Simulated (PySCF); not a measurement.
# SrO (SMILES [O][Sr]): levels of theory compared

Wanted: a comparison of 3 runs (HF/def2-SVP, PBE/3-21G, TPSS/def2-TZVP) of SrO. The job is set up through a Python script.

The calculation is run with PySCF 2.14.0.

## (1) The structure to begin with

The species is SrO (2 atoms), meant as a singlet with charge 0. As SMILES, `[O][Sr]`. The shape is that of a PBE0-D4/def2-TZVP optimisation.

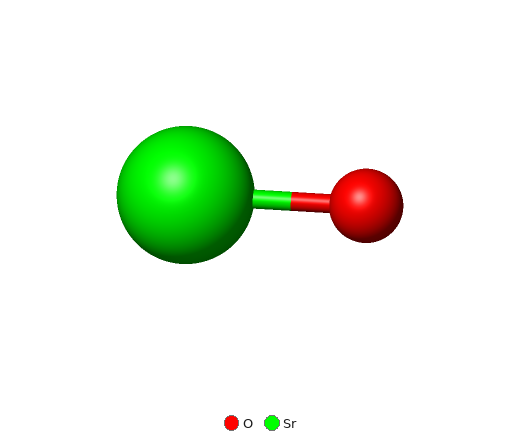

Viewed from a chosen angle; oxygen red, strontium green.

## (2) Energy and gradient at HF/def2-SVP (core potential) (run 1)

Input file run.py:

```python
from pyscf import gto, scf

system = gto.M(
    atom='O 0.000000 0.000000 0.045510; Sr -0.000000 -0.000000 1.957660',
    max_memory=1860,
    verbose=4,
    ecp={'Sr': 'def2-svp'},
    basis='def2-svp',
    spin=0,
)

mf = scf.RHF(system)
mf.conv_tol = 1e-10
mf.kernel()
if not mf.converged:
    mf = mf.newton().run(mf.mo_coeff, mf.mo_occ)

etot = mf.e_tot
print('E(%s) = %.9f' % ('HF', etot))
grad = mf.nuc_grad_method().kernel()
mf.analyze()
```

Launch:

```bash
OMP_NUM_THREADS=1 python run.py
```

Output:

```text
PySCF version 2.14.0

[... 73 lines left out ...]
One-electron Energy =                 -200.165775263375878
[... 9 lines left out ...]
MO #5   energy= -1.02394739260663  occ= 2
[... 7 lines left out ...]
MO #13  energy= 0.0614448562709815 occ= 0
[... 7 lines left out ...]
MO #21  energy= 0.241160522624245  occ= 0
[... 7 lines left out ...]
MO #29  energy= 1.50323409224778   occ= 0
[... 7 lines left out ...]
MO #37  energy= 30.7157252769341   occ= 0
[... 42 lines left out ...]
Dipole moment(X, Y, Z, Debye): -0.00000,  0.00000, 10.65320
```

It took 2.3 s on 1 thread of Intel Xeon at 2.70GHz, shared host; peak memory 0.12 GiB.

## (3) Energy and forces at PBE/3-21G (run 2)

Input file job.py:

```python
from pyscf import gto, dft

molecule = gto.M(
    atom=[
    ('O', (0.000000, 0.000000, 0.045510)),
    ('Sr', (-0.000000, -0.000000, 1.957660)),
],
    max_memory=1860,
    basis='3-21g',
    verbose=4,
)

myscf = dft.RKS(molecule, xc='pbe')
myscf.grids.level = 5
myscf.conv_tol = 1e-10
myscf.kernel()
if not myscf.converged:
    myscf = myscf.newton().run(myscf.mo_coeff, myscf.mo_occ)

e_final = myscf.e_tot
print('Final energy', e_final)
grad = myscf.nuc_grad_method().kernel()
dip = myscf.dip_moment()
pop, q = myscf.mulliken_pop()
```

Launch:

```bash
OMP_NUM_THREADS=1 python job.py
```

Output:

```text
PySCF version 2.14.0

[... 131 lines left out ...]
converged SCF energy = -3193.0624734853
Final energy -3193.062473485302
[... 9 lines left out ...]
Dipole moment(X, Y, Z, Debye):  0.00000, -0.00000,  3.77511
[... 38 lines left out ...]
charge of    1Sr =      0.70901
```

It took 17 s on 1 thread of Intel Xeon at 2.70GHz, shared host; peak memory 0.39 GiB.

## (4) Energy and gradient at TPSS/def2-TZVP (core potential) (run 3)

Input file run.py:

```python
from pyscf import gto, dft

molecule = gto.Mole()
molecule.atom = '''
O      0.000000     0.000000     0.086001
Sr     0.000000     0.000000     3.699441
'''
molecule.ecp = {'Sr': 'def2-svp'}
molecule.basis = 'def2-tzvp'
molecule.unit = 'bohr'
molecule.verbose = 4
molecule.spin = 0
molecule.max_memory = 1860
molecule.build()

ks = dft.RKS(molecule, xc='tpss')
ks.conv_tol = 1e-10
ks.grids.level = 5
ks.kernel()
if not ks.converged:
    ks = ks.newton().run(ks.mo_coeff, ks.mo_occ)

e_final = ks.e_tot
print('E = %.10f Eh' % e_final)
grad = ks.nuc_grad_method().kernel()
dip = ks.dip_moment()
pop, q = ks.mulliken_pop()
```

Launch:

```bash
OMP_NUM_THREADS=1 python run.py
```

Output:

```text
PySCF version 2.14.0

[... 75 lines left out ...]
converged SCF energy = -105.950515239393
[... 10 lines left out ...]
Dipole moment(X, Y, Z, Debye): -0.00000, -0.00000,  7.89463
[... 67 lines left out ...]
charge of    1Sr =      0.84609
```

It took 22 s on 1 thread of Intel Xeon at 2.70GHz, shared host; peak memory 0.64 GiB.

## (5) All runs side by side

| run | level | core potential | integration grid | energy (Eh) | dipole moment (D) | HOMO energy (eV) | LUMO energy (eV) | wall time |
| --- | --- | --- | --- | --- | --- | --- | --- | --- |
| 1 | HF/def2-SVP (core potential) | def2-svp | – | -105.062988 | 10.65 | -7.43 | -0.29 | 2.3 s |
| 2 | PBE/3-21G | – | 5 | -3193.062473 | 3.78 | -3.62 | -2.92 | 17 s |
| 3 | TPSS/def2-TZVP (core potential) | def2-svp | 5 | -105.950515 | 7.89 | -3.51 | -2.11 | 22 s |

## (6) Outcome

| quantity | value |
| --- | --- |
| run 3: total energy | -105.95052 Eh |
| run 3: dipole moment | 7.89 D |
| run 3: HOMO energy | -3.51 eV |
| run 3: LUMO energy | -2.11 eV |
| run 3: HOMO–LUMO gap | 1.40 eV |
| run 3: largest force on an atom | 0.843 eV/Å |

In words: The dipole moment (its size) runs from 3.78 D (PBE/3-21G) to 10.65 D (HF/def2-SVP). The two ends differ in method and basis and core potential. The HOMO–LUMO gap runs from 0.70 eV (PBE/3-21G) to 7.15 eV (HF/def2-SVP). Totals of different functionals can't be ranked against each other. Some runs of one species differ in core potentials or relativity; totals across that change don't compare. In run 2 relativity is left out where basis or elements ask for it. All runs together took 41 s, the longest 22 s.
